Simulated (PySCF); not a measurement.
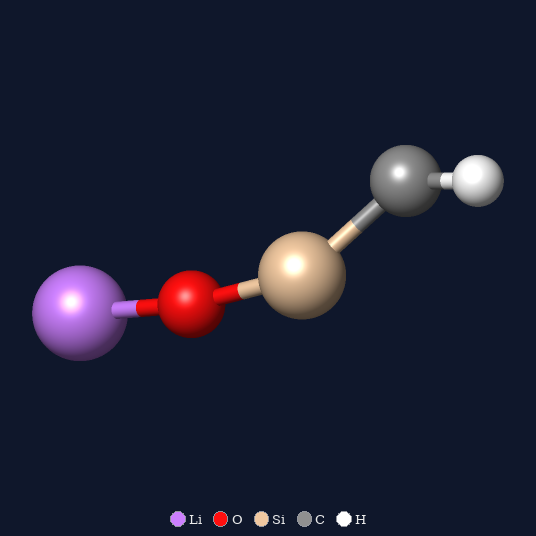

The geometry was computed by an optimisation with PBE0-D4/def2-TZVP. No frequency run is at hand to confirm it as a minimum. Properties computed with RHF-CCSD(T), frozen core/def2-TZVPP, density fitting (PySCF 2.14.0).

**Give the T1 diagnostic at this level.**

0.023.

Run time: the CCSD(T)/def2-TZVPP run behind this (5 atoms in its input) took 76 s on 2 threads of AMD EPYC 7B13. The host was shared with other jobs, which can slow a run.
